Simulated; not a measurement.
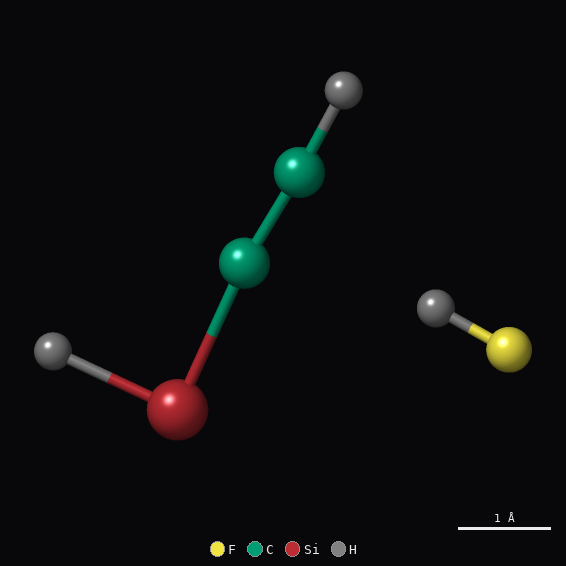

The picture comes from a calculation with the program.

Rendered structure (ball-and-stick style).

Identify the structure.

It has 7 atoms: 2 carbon, 3 hydrogen, 1 fluorine and 1 silicon (C2H3FSi). Judged by distances it falls into 2 fragments: HF, C2H2Si. All atoms lie on one plane. Coordination: 2 C linear; 1 Si bent.

Cost: the PBE0-D4/def2-TZVP run behind this (7 atoms in its input) took 18 s of wall time on 2 threads of AMD EPYC 7R13. The host was shared, so the time is rough. The program was a development build.
